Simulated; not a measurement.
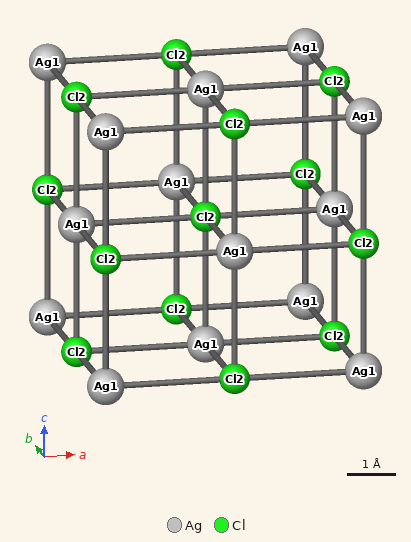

Fig. 1: The input geometry (ball-and-stick view of the cell 4 times as large as that of the calculation, set on its symmetry axes, seen slightly off an axis; atoms are numbered from 1 in the order of the input).

Single-point calculation of AgCl

System: AgCl (2 atoms in the cell).
Method: DFT, r2SCAN, plane waves, PAW, no spin polarisation.

The structure was built on a prototype by a generator. The geometry comes from this level: r2SCAN. It belongs to a series of runs on one base structure; here: hamiltonian.xc = r2scan. Figures and captions count atoms from 1; the log counts them from 0 in places.

### The input
```yaml
crystal:
  lattice:
    - [0.0, 2.7731838142, 2.7731838142]
    - [2.7731838142, 0.0, 2.7731838142]
    - [2.7731838142, 2.7731838142, 0.0]
  atoms:
    - { symbol: Ag, position: [0.0, 0.0, 0.0] }
    - { symbol: Cl, position: [0.5, 0.5, 0.5] }
kpoints:
  mp_grid: { grid: [6, 6, 6] }
hamiltonian:
  xc: r2scan
scf:
  occupations: { method: fixed }
  n_extra_bands: 4
output:
  forces: true
  stress: true
  eigenvalues: true
```

Machine: 4 threads of an x86-64 CPU, shared host.

Run as:
```bash
dft run input.yaml --threads 4 --pin off --max-ram 3686MiB --backend cpu --events-out ev --progress --plain --runs-dir out
```

### Log
```
scf.n_extra_bands = 4 over 13 filled bands (N_el = 26.0): the run solves 17 bands
Engine: dft, x86_64-unknown-linux-gnu
Pseudopotentials: kind: paw
Pseudopotential: Ag, paw, valence charge 19, recommended cutoff 500 eV (meta_gga), Ag.paw
Pseudopotential: Cl, paw, valence charge 7, recommended cutoff 500 eV (meta_gga), Cl.paw
Functional definition: r2SCAN
  parameter k0 = 0.174
  parameter k1 = 0.065
  parameter a1 = 4.9479
  exchange = r2scan_x(k0 = k0, k1 = k1, a1 = a1)
  correlation = r2scan_c
Crystal: 2 atoms, lattice volume = 42.655 Å³
Basis set: ecut = 500 eV, 1067 PW (Γ), exchange–correlation on 120×120×120 points (64 copies of the dense FFT grid, shifted against one another)
Bands: 17, of which v1, the nominal top of the filled ones, is band 13 counted from 1 (12 counted from 0)
Symmetry: 48 space group operations
Space group: Fm-3m (ITA 225), of the structure as read, at distance tolerance 3.5e-5 Å
k-points: 16 of 216
Non-local potential: Ag, projectors of the file, l = 0: 3, l = 1: 2, l = 2: 2, l = 3: 1
Non-local potential: Cl, projectors of the file, l = 0: 2, l = 1: 2, l = 2: 2
PAW form: soft (Blöchl's): semilocal exchange-correlation on the pseudo side does not see the compensation charge
PAW frozen core: Ag, regenerated for the run's functional (the file was generated under x = pbe(κ = 0.804, μ = 0.2195149727645171), c = pbe(β = 0.06672455060314922))
PAW frozen core: Cl, regenerated for the run's functional (the file was generated under x = pbe(κ = 0.804, μ = 0.2195149727645171), c = pbe(β = 0.06672455060314922))
PAW one-centre angular grid: Ag, 590 points (default); XC on 160 Gauss nodes
PAW one-centre angular grid: Cl, 302 points (default); XC on 160 Gauss nodes
Initial density: superposition of atomic densities (neutral atoms: chi_scale 0, normalization atom), corrected by the library's trained network
Initial wavefunctions: pseudopotential atomic-orbital guess
Functional: x = r2scan, c = r2scan; τ floored in thin density (d = 2e-4 eV/Å³)
SCF iter   1: F=—  HF=-8688.745150 eV  |F-HF|=—  |Δ(HF+E_count)|=         —  Δρ=7.85e-3  dr2=1.91e-2  dr2_τ=5.33e-3  ethr=1.77e-3  ⟨swp⟩=4.9  Hψ=1168  notcnv=0  defer=29
preconditioner: auto → none  [insulator: Δε(μ)=1.520 eV  Ē_g=11.695 eV  n_scr=14 (ndim 8)  ℏωp=24.1 eV  f_vac=0.033  ε∞_Penn≈5.3]
SCF iter   2: F=—  HF=-8688.746804 eV  |F-HF|=—  |Δ(HF+E_count)|=   1.65e-3  Δρ=4.26e-3  dr2=3.50e-3  dr2_τ=8.06e-4  ethr=7.34e-5  ⟨swp⟩=2.9  Hψ=538  notcnv=0  defer=30
SCF iter   3: F=—  HF=-8688.746452 eV  |F-HF|=—  |Δ(HF+E_count)|=   3.52e-4  Δρ=1.99e-3  dr2=7.11e-4  dr2_τ=7.77e-5  ethr=1.35e-5  ⟨swp⟩=3.2  Hψ=481  notcnv=0  defer=30
SCF iter   4: F=—  HF=-8688.746528 eV  |F-HF|=—  |Δ(HF+E_count)|=   7.65e-5  Δρ=8.03e-4  dr2=1.32e-4  dr2_τ=1.53e-5  ethr=2.73e-6  ⟨swp⟩=1.8  Hψ=287  notcnv=0  defer=30
SCF iter   5: F=—  HF=-8688.746539 eV  |F-HF|=—  |Δ(HF+E_count)|=   1.09e-5  Δρ=1.63e-4  dr2=5.76e-6  dr2_τ=8.04e-7  ethr=5.08e-7  ⟨swp⟩=1.8  Hψ=388  notcnv=0
SCF iter   6: F=—  HF=-8688.746527 eV  |F-HF|=—  |Δ(HF+E_count)|=   1.26e-5  Δρ=1.97e-5  dr2=8.78e-8  dr2_τ=1.24e-8  ethr=3.85e-10  ⟨swp⟩=5.0  Hψ=1451  notcnv=0
SCF iter   7: F=-8688.746527 eV  HF=-8688.746527 eV  |F-HF|=9.46e-11  |Δ(HF+E_count)|=   3.81e-8  Δρ=9.59e-7  dr2=1.99e-10  dr2_τ=8.64e-11  ethr=3.38e-10  ⟨swp⟩=2.6  Hψ=968  notcnv=0
SCF 1 converged in 7 iterations: F = -8688.746527 eV  dr2 = 1.99e-10
  greatest PAW one-centre occupation: 1.003 electrons in one spin orbital (limit 2), on the Ag atom at site 0 (counted from 0), in its partial waves of l = 1
```

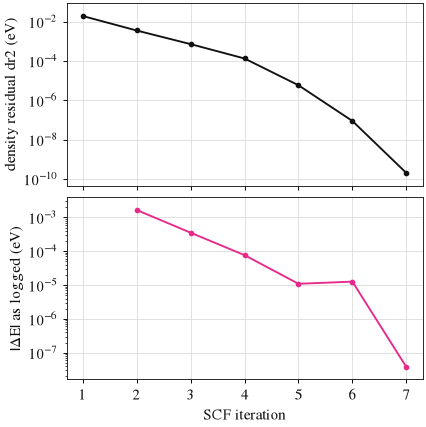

Fig. 2: Convergence of the self-consistent field: density residual dr2 and size of the energy change against the SCF iteration. The residual falls at every step.

```
SCF converged after 7 iterations
Free energy (F): -8688.746527 eV
Harris-Foulkes:  -8688.746527 eV  (|F-HF|=9.46e-11)
Internal energy: -8688.746527 eV  (E = F + TS)
E sigma→0 (E₀):  -8688.746527 eV
Fermi energy:    7.789776 eV
--- Per-component energies (eV) ---
  E_band       = -382.295466
  E_kinetic    = 689.620266
  E_local      = -3215.486229  (includes V_loc(G=0)·N_el)
  E_nonlocal   = 114.255963
  E_hartree    = 1413.315812
  E_xc         = -280.429968
  E_vxc        = -394.100953  (∫ρ·V_xc dr)
  E_paw        = -4592.905575  (= ΣΔE_a)
  E_vpaw       = -428.701143  (= ΣTr[D̂ρ^β])
  E_aug_tail   = 0.000118  (compensation charges beyond the density's cutoff)
  E_vtau       = 25.485000  (kinetic-family band-sum trace: ∫τ·v_τ [+ j·A + Jᵃ·Aᵃ] dr)
  E_ewald      = -2816.471196
  E_core_change = -0.645718  (= ΣΔE_core)
  E_smearing   = -0.000000  (= −TS)
  E_closure    = -0.000000  (closes the sum)
  Σ components = -8688.746527   (vs F -8688.746527, Δ=0.00e0)
--- Forces (eV/Å), atoms counted from 1 ---
  atom   1  Ag    -0.00000000     0.00000000     0.00000000
  atom   2  Cl     0.00000000    -0.00000000    -0.00000000
  max |Σ_I F_I| component: 4.80e-30 eV/Å
--- Stress (GPa, compression-positive) ---
       -0.029866       0.000000      -0.000000
        0.000000      -0.029866       0.000000
        0.000000       0.000000      -0.029866
  P = ⅓ Tr σ = -0.0299 GPa (-0.299 kbar)
--- Band table (eV; the first three rows and the last of 16) ---
  k-point 0: bands = ["-84.2842", "-46.9706", "-46.9706", "-46.9706", "-7.9782", "5.3367", "5.3367", "5.3367", "5.3844", "5.3844", "5.3844", "5.3925", "5.3925", "9.2649", "18.9879", "18.9879", "18.9879"]
  k-point 1: bands = ["-84.2842", "-46.9713", "-46.9707", "-46.9707", "-7.8751", "4.2467", "4.4194", "4.4194", "5.4265", "5.4265", "5.6757", "6.4757", "6.4757", "10.3734", "17.1264", "18.4272", "18.4272"]
  k-point 2: bands = ["-84.2841", "-46.9728", "-46.9709", "-46.9709", "-7.6563", "2.9956", "3.7679", "3.7679", "5.6026", "5.6026", "5.8949", "7.4029", "7.4029", "12.0253", "15.3759", "16.7556", "16.7556"]
  k-point 15: bands = ["-84.2841", "-46.9729", "-46.9721", "-46.9718", "-7.4998", "3.5267", "3.7051", "4.0114", "5.5945", "5.8084", "5.8315", "5.8343", "6.5099", "11.9339", "15.9956", "16.5200", "17.4562"]
```

### Key numbers

```tsv
quantity	value
outcome	converged
space group (tolerance 0.01 Å)	Fm-3m (225)
electrons treated	26
free energy	−8688.7465 eV
Fermi energy	7.790 eV
gap on the k-point mesh	1.48 eV
pressure	−0.03 GPa
largest force (length of the vector)	under 0.001 eV/Å
wall time	11 s (CPU time 6.8 s; the host was busy)
peak memory	0.44 GiB
```

Settings chosen away from the usual ones: hamiltonian.xc = r2scan.
